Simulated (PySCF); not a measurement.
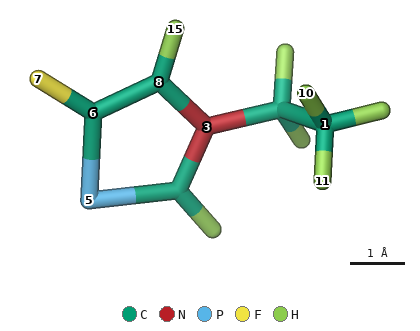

Figure 1. The structure (stick view, seen at a tilt; atoms are numbered from 1 in the order of the input). Bond lengths as drawn: C–C 1.37 to 1.52 Å, C–F 1.33 Å, C–H 1.09 to 1.10 Å, C–N 1.35 to 1.45 Å and C–P 1.73 to 1.78 Å.

# NMR shielding calculation of C5H7FNP

C5H7FNP, SMILES CCn1cpc(F)c1, computed with GIAO PBE0/pcSseg-1 NMR shielding, non-relativistic, gas phase (PySCF 2.14.0).

The geometry comes from this level: PBE0-D3(BJ)/def2-SVP. It belongs to a series of runs on one base structure; here: NMe2 replaced by F. Figures and captions count atoms from 1; the log counts them from 0 in places.

## What the program printed
```
coarse grid: 13544 points
cycle   1  E = -690.0042469814  dE =  1.259e+00  |g| = 4.693e-01  |ddm| = 3.628e+00
cycle   2  E = -689.9826852730  dE =  2.156e-02  |g| = 6.145e-01  |ddm| = 8.675e-01
cycle   3  E = -690.0472670370  dE = -6.458e-02  |g| = 1.041e-01  |ddm| = 5.165e-01
cycle   4  E = -690.0491147333  dE = -1.848e-03  |g| = 4.627e-02  |ddm| = 1.218e-01
cycle   5  E = -690.0496127220  dE = -4.980e-04  |g| = 1.567e-02  |ddm| = 5.999e-02
cycle   6  E = -690.0496753486  dE = -6.263e-05  |g| = 4.302e-03  |ddm| = 1.878e-02
cycle   7  E = -690.0496790501  dE = -3.701e-06  |g| = 1.652e-03  |ddm| = 5.015e-03
final grid: 128168 points
cycle   8  E = -690.1025575635  dE = -3.102e-05  |g| = 9.182e-03  |ddm| = 2.754e-02
cycle   9  E = -690.1025244778  dE =  3.309e-05  |g| = 1.436e-02  |ddm| = 2.370e-02
cycle  10  E = -690.1025794686  dE = -5.499e-05  |g| = 2.088e-03  |ddm| = 1.656e-02
cycle  11  E = -690.1025804481  dE = -9.795e-07  |g| = 3.871e-04  |ddm| = 1.952e-03
cycle  12  E = -690.1025804742  dE = -2.612e-08  |g| = 1.850e-04  |ddm| = 4.825e-04
cycle  13  E = -690.1025804825  dE = -8.316e-09  |g| = 5.129e-05  |ddm| = 2.061e-04
cycle  14  E = -690.1025804832  dE = -7.135e-10  |g| = 1.991e-05  |ddm| = 8.264e-05
```

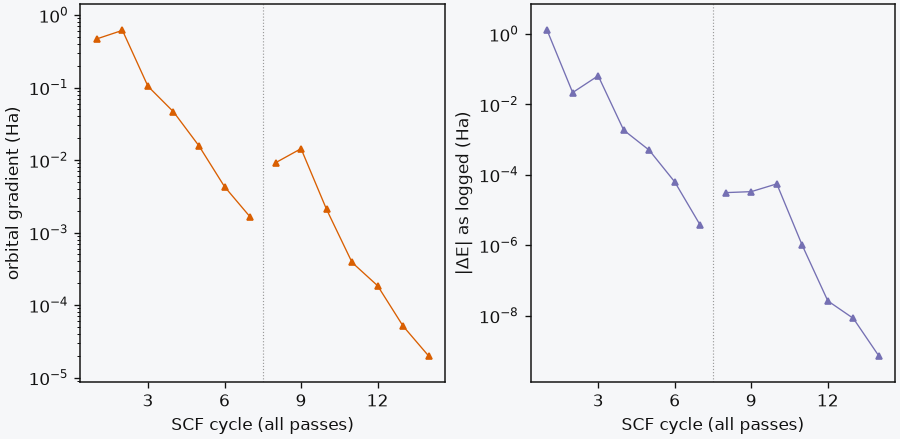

Figure 2. Convergence of the self-consistent field: orbital gradient and size of the energy change against the SCF cycle. The dotted line marks the change from a coarse to the final integration grid. The first 7 cycles use a coarse grid, the final grid takes over at cycle 8, and the field converges after 14 cycles in all.

```
converged SCF energy = -690.1025804832

GIAO shielding tensors (ppm)
atom      isotropic    diamagn.    paramagn.     s11        s22        s33       span
  0 C      164.810     247.720     -82.910    150.459    159.008    184.962     34.503
  1 C      133.112     245.764    -112.652    111.308    116.931    171.096     59.788
  2 N       63.582     331.972    -268.390    -30.374     46.357    174.763    205.137
  3 C       31.493     257.710    -226.217    -86.850     56.401    124.926    211.776
  4 P      234.834     967.159    -732.325     76.668    171.850    455.982    379.314
  5 C       -5.967     260.991    -266.957    -89.978     10.918     61.160    151.138
  6 F      324.378     469.843    -145.465    227.957    295.210    449.967    222.010
  7 C       64.883     255.237    -190.354     -5.064     71.096    128.616    133.680
  8 H       30.113      28.152       1.961     26.220     26.543     37.577     11.357
  9 H       29.799      30.324      -0.525     25.109     29.456     34.832      9.723
 10 H       29.847      30.021      -0.174     25.534     29.242     34.766      9.232
 11 H       27.708      30.882      -3.173     23.071     27.867     32.188      9.118
 12 H       27.470      30.731      -3.261     22.991     27.043     32.376      9.384
 13 H       23.826      31.568      -7.742     21.292     23.300     26.887      5.595
 14 H       24.131      31.916      -7.785     20.879     24.429     27.086      6.208
```

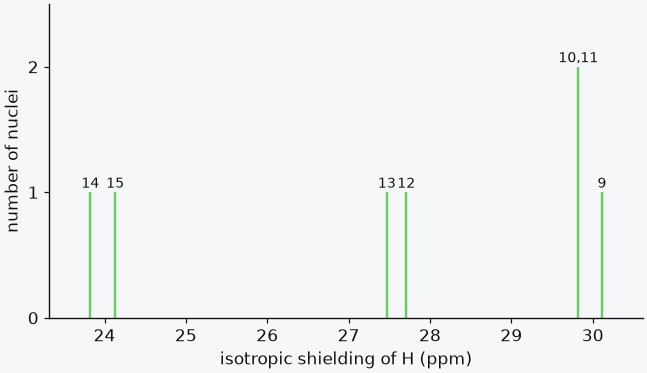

Figure 3. Isotropic shieldings of the hydrogen nuclei in this fixed geometry, labelled by atom number; shielding grows to the right, so chemical shift grows to the left. The least shielded is H14 (23.8 ppm), the most shielded H9 (30.1 ppm).

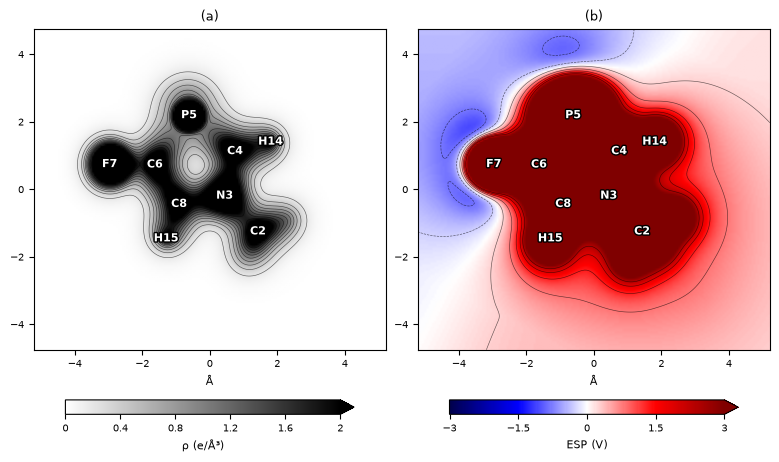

Figure 4. (a) total electron density; (b) electrostatic potential on the plane of atoms N3, C4 and H14. C–F (1.33 Å): ρ at the midpoint is about 2.4 e/Å³. C–N (1.35 Å): ρ at the midpoint is about 2.3 e/Å³. C–H (1.09 Å): ρ is about 2 e/Å³ halfway.

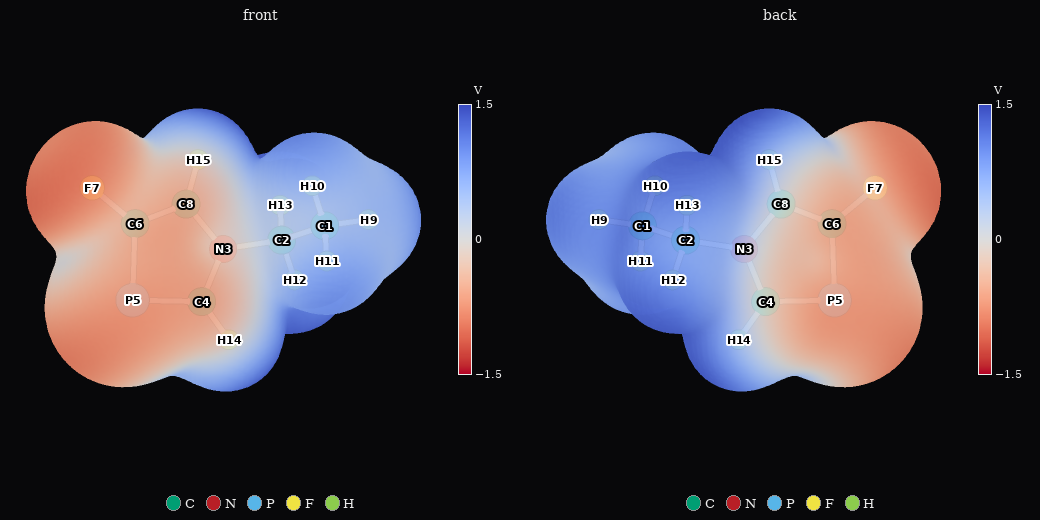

Figure 5. The electrostatic potential painted on the density surface at 0.002 e/bohr³, seen face on and from behind; red is negative and blue positive. Its dipole moment is 4.90 D.

The run was set up as follows.

## Input file
```
{"job": {"kind": "nmr", "xc": "PBE0", "basis": "pcSseg-1"}, "charge": 0, "multiplicity": 1}
C     -1.961277    -0.257457     0.426981
C     -0.973192    -0.332594    -0.723661
N      0.357789     0.122010    -0.357781
C      0.785296     1.397575    -0.517993
P      2.367133     1.716600     0.104026
C      2.401389     0.011170     0.605310
F      3.429863    -0.567670     1.218257
C      1.262150    -0.680857     0.283773
H     -2.952683    -0.607725     0.103189
H     -1.635068    -0.883734     1.270392
H     -2.061441     0.776114     0.790040
H     -1.309253     0.286011    -1.568763
H     -0.887369    -1.363425    -1.100334
H      0.119019     2.105015    -1.014302
H      1.040641    -1.730563     0.472119
```

The first line tells a small driver script what to run in PySCF; the rest is the geometry in Å.

Run as:
```bash
OMP_NUM_THREADS=1 python <driver script> task.json out
```

## Key numbers

| quantity | value |
| --- | --- |
| outcome | converged |
| total energy | −690.102580 hartree |
| HOMO | −6.52 eV |
| LUMO | −0.36 eV |
| dipole moment | 4.90 D |
| isotropic shielding, C | −6.0 to 164.8 ppm |
| isotropic shielding, N | 63.6 ppm |
| isotropic shielding, P | 234.8 ppm |
| isotropic shielding, F | 324.4 ppm |
| isotropic shielding, H | 23.8 to 30.1 ppm |
| hardware | 1 CPU thread, shared host |
| wall time | 59 s |
| peak memory | 0.84 GiB |

Hardware: one thread of Arm Neoverse N1. The machine was shared with other jobs.
